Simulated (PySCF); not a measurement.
**Two runs on C3H3F2O**

System: C3H3F2O, charge +1, SMILES [O+]#CCC(F)F.
Method of the first run: GIAO PBE0/STO-3G NMR shielding, non-relativistic, gas phase (PySCF 2.14.0).

The geometry comes from this level: PBE0-D3(BJ)/def2-SVP. Text and figures count atoms from 1; the logs count them from 0 in places.

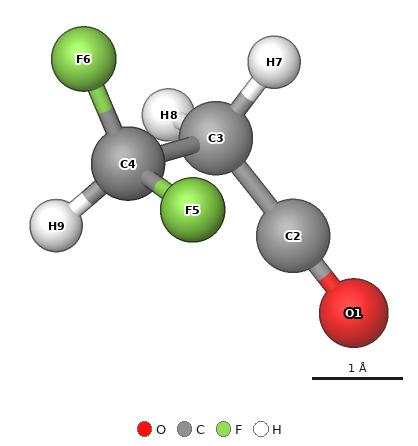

**Figure 1.** The input geometry (ball-and-stick view, seen at a tilt; atoms are numbered from 1 in the order of the input).

### The input, the first run
```
{"job": {"kind": "nmr", "xc": "PBE0", "basis": "STO-3G", "pop": true}, "charge": 1, "multiplicity": 1}
O      2.510623    -0.563302    -0.046908
C      1.521384    -0.046046    -0.059229
C      0.250242     0.589415    -0.059241
C     -0.940318    -0.437924    -0.021423
F     -0.656794    -1.333827     0.923899
F     -2.010779     0.262186     0.301197
H      0.207799     1.202368     0.865209
H      0.197587     1.265944    -0.934051
H     -1.081615    -0.939470    -0.993698
```

The first line tells a small driver script what to run in PySCF; the rest is the geometry in Å.

Hardware: 1 CPU thread, shared host.

### Output (the first run)
```
coarse grid: 8376 points
cycle   1  E = -384.8293619340  dE =  1.571e+00  |g| = 8.655e-01  |ddm| = 4.024e+00
cycle   2  E = -384.3103080180  dE =  5.191e-01  |g| = 1.728e+00  |ddm| = 2.837e+00
cycle   3  E = -385.0561563100  dE = -7.458e-01  |g| = 2.211e-01  |ddm| = 1.797e+00
cycle   4  E = -385.0702577193  dE = -1.410e-02  |g| = 6.486e-02  |ddm| = 3.674e-01
cycle   5  E = -385.0713532791  dE = -1.096e-03  |g| = 1.607e-02  |ddm| = 9.020e-02
cycle   6  E = -385.0714493682  dE = -9.609e-05  |g| = 2.653e-03  |ddm| = 3.122e-02
cycle   7  E = -385.0714517465  dE = -2.378e-06  |g| = 9.173e-04  |ddm| = 5.053e-03
final grid: 84160 points
cycle   8  E = -385.0258779548  dE =  1.954e-05  |g| = 1.150e-02  |ddm| = 1.820e-02
cycle   9  E = -385.0257447740  dE =  1.332e-04  |g| = 2.582e-02  |ddm| = 3.371e-02
cycle  10  E = -385.0259114861  dE = -1.667e-04  |g| = 6.572e-04  |ddm| = 2.330e-02
cycle  11  E = -385.0259116163  dE = -1.302e-07  |g| = 1.071e-04  |ddm| = 9.712e-04
cycle  12  E = -385.0259116197  dE = -3.373e-09  |g| = 2.843e-05  |ddm| = 1.874e-04
cycle  13  E = -385.0259116199  dE = -2.611e-10  |g| = 9.115e-06  |ddm| = 6.133e-05
converged SCF energy = -385.0259116199

GIAO shielding tensors (ppm)
atom      isotropic    diamagn.    paramagn.     s11        s22        s33       span
  0 O       81.201     379.638    -298.436    -44.881    -23.863    312.348    357.229
  1 C      113.717     261.610    -147.893     40.052     48.040    253.058    213.006
  2 C      211.178     246.366     -35.187    187.321    210.744    235.471     48.149
  3 C      144.338     249.274    -104.937    112.764    148.100    172.149     59.384
  4 F      343.443     453.071    -109.629    233.863    359.624    436.841    202.978
  5 F      329.145     450.791    -121.646    215.392    320.322    451.720    236.328
  6 H       27.875      26.955       0.919     22.760     26.403     34.461     11.700
  7 H       28.130      26.750       1.380     22.750     26.181     35.459     12.709
  8 H       26.889      28.141      -1.252     23.051     25.682     31.934      8.883
```

The input of the second run differs as follows (lines with − go, lines with + come):
```diff
-"basis": "STO-3G"
+"basis": "6-31G"
```

What does this change do to the results?

The total energy of the second run is 3223.7 kcal/mol lower, which measures the change of settings and not a stability. The HOMO goes from −11.98 to −15.67 eV. The LUMO goes from −7.08 to −8.84 eV. Of all shieldings, the largest change is that of O1, by −100.1 ppm. The number of SCF iterations is the same. The basis functions go from 33 to 60.

### Output (the second run)
```
coarse grid: 8376 points
cycle   1  E = -389.9693859280  dE =  1.565e+00  |g| = 9.746e-01  |ddm| = 2.987e+00
cycle   2  E = -389.2143588960  dE =  7.550e-01  |g| = 2.264e+00  |ddm| = 2.602e+00
cycle   3  E = -390.1635789598  dE = -9.492e-01  |g| = 3.395e-01  |ddm| = 1.638e+00
cycle   4  E = -390.1847872404  dE = -2.121e-02  |g| = 5.413e-02  |ddm| = 2.669e-01
cycle   5  E = -390.1852716525  dE = -4.844e-04  |g| = 1.770e-02  |ddm| = 4.386e-02
cycle   6  E = -390.1853394349  dE = -6.778e-05  |g| = 3.405e-03  |ddm| = 1.765e-02
cycle   7  E = -390.1853415173  dE = -2.082e-06  |g| = 1.158e-03  |ddm| = 3.202e-03
final grid: 84160 points
cycle   8  E = -390.1631724379  dE =  1.151e-05  |g| = 1.354e-02  |ddm| = 1.647e-02
cycle   9  E = -390.1630122020  dE =  1.602e-04  |g| = 3.218e-02  |ddm| = 2.790e-02
cycle  10  E = -390.1632073376  dE = -1.951e-04  |g| = 2.041e-03  |ddm| = 1.950e-02
cycle  11  E = -390.1632081495  dE = -8.120e-07  |g| = 2.475e-04  |ddm| = 1.674e-03
cycle  12  E = -390.1632081602  dE = -1.068e-08  |g| = 5.456e-05  |ddm| = 2.637e-04
cycle  13  E = -390.1632081607  dE = -4.540e-10  |g| = 2.423e-05  |ddm| = 7.640e-05
converged SCF energy = -390.1632081607

GIAO shielding tensors (ppm)
atom      isotropic    diamagn.    paramagn.     s11        s22        s33       span
  0 O      -18.922     392.760    -411.682   -207.146   -197.037    347.417    554.562
  1 C       50.667     266.375    -215.708    -63.510    -57.548    273.059    336.569
  2 C      174.600     251.892     -77.292    144.091    175.420    204.288     60.197
  3 C       88.807     236.819    -148.012     68.996     89.535    107.890     38.894
  4 F      278.936     471.691    -192.755    186.620    305.664    344.524    157.904
  5 F      277.734     468.233    -190.499    209.854    281.152    342.198    132.344
  6 H       27.788      26.048       1.740     23.789     26.954     32.621      8.832
  7 H       28.191      25.680       2.510     23.584     26.716     34.273     10.689
  8 H       25.453      25.278       0.175     22.796     23.848     29.716      6.919
```

### The two runs side by side

| quantity | the first run | the second run |
| --- | --- | --- |
| outcome | converged | converged |
| total energy (hartree) | −385.025912 | −390.163208 |
| HOMO (eV) | −11.98 | −15.67 |
| LUMO (eV) | −7.08 | −8.84 |
| shielding of O1 (ppm) | 81.2 | −18.9 |
| shielding of C2 (ppm) | 113.7 | 50.7 |
| shielding of C3 (ppm) | 211.2 | 174.6 |
| shielding of C4 (ppm) | 144.3 | 88.8 |
| shielding of F5 (ppm) | 343.4 | 278.9 |
| shielding of F6 (ppm) | 329.1 | 277.7 |
| shielding of H9 (ppm) | 26.9 | 25.5 |
| SCF iterations | 13 | 13 |
| basis functions | 33 | 60 |
| wall time (shared host) | 1.7 s | 3.3 s |
